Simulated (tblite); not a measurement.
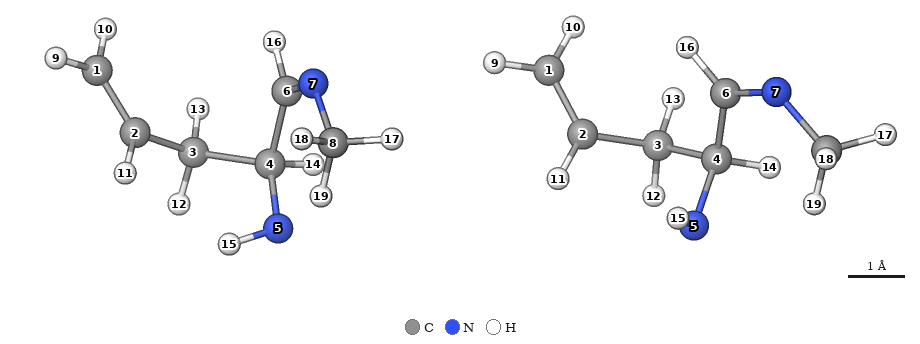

Two geometries of C$_{6}$H$_{11}$N$_{2}$ (multiplicity 2), drawn at one scale. One is the start of a relaxation, the other its converged end. A ball-and-stick model, seen from a free direction.

These are results of GFN2-xTB geometry optimisation, gas phase in tblite, not measurements. 

**Which geometry has the lower energy?**

The left one is the relaxed one. Over 113 geometry steps the energy falls by 75.3 kJ/mol. The atom that moves furthest after the best rigid fit is H16 (1.26 Å). Largest moves by element: H 1.26 Å, N 0.87 Å, C 0.70 Å. Near-neighbour distances that change, for instance: C4–C6 1.479 → 1.546 Å, C3–C4 1.497 → 1.556 Å, C4–N5 1.450 → 1.395 Å, C6–N7 1.286 → 1.243 Å. Among the angles between lasting bonds that change: C3–C4–N5 105.3° → 116.1°, N7–C8–H19 117.1° → 108.5°, C4–C6–N7 120.3° → 128.1°. Groups turn about C4–N5 by about 80°, C4–C6 by about 50°.

Run time: the GFN2-xTB geometry optimisation behind this (19 atoms in its input) took 0.77 s of wall time on one thread of Arm Neoverse V1, with a peak memory of 0.18 GiB. The host was shared with other jobs.
